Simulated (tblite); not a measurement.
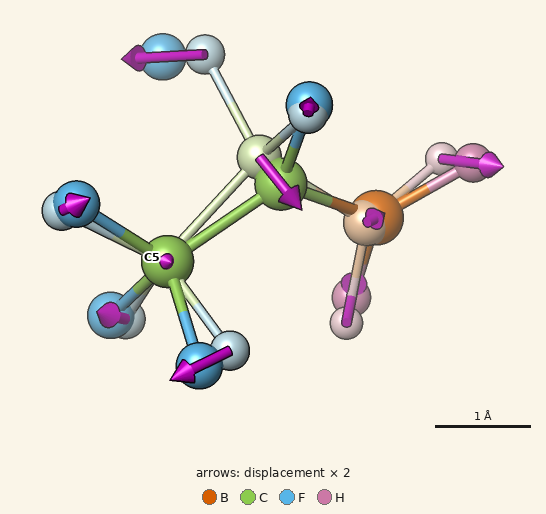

A relaxation of C₂H₂BF₅ (charge −1, multiplicity 2). The starting structure is drawn faded, the final one solid; purple arrows show the displacements, magnified 2 times. The two geometries are superimposed by the best rigid fit.

A ball-and-stick model, seen from a free direction.

Computed with tblite 0.8.0, GFN2-xTB geometry optimisation, gas phase. 

> What did the optimiser do to the structure, and how much energy did it gain?

The energy falls by 35.3 kcal/mol in 46 geometry steps. An F atom moves most after the best rigid fit: 0.57 Å. By element the largest moves are F 0.57 Å, H 0.52 Å, C 0.38 Å, B 0.16 Å. Near-neighbour distances that change, for instance: C–F 1.357 → 2.103 Å, B–C 1.563 → 1.488 Å, C–F 1.408 → 1.338 Å, C–C 1.528 → 1.484 Å. Bonds break, among them: C–F (1.36 → 2.10 Å). Bond angles that change, for instance: B–C–C 106.9° → 124.7°, B–C–F 110.0° → 122.2°, F–C–F 113.7° → 102.7°.

Timing: the GFN2-xTB geometry optimisation behind this (10 atoms in its input) took 0.21 s on one thread of Arm Neoverse V1, with a peak memory of 0.23 GiB. The host was shared, so the time is rough.
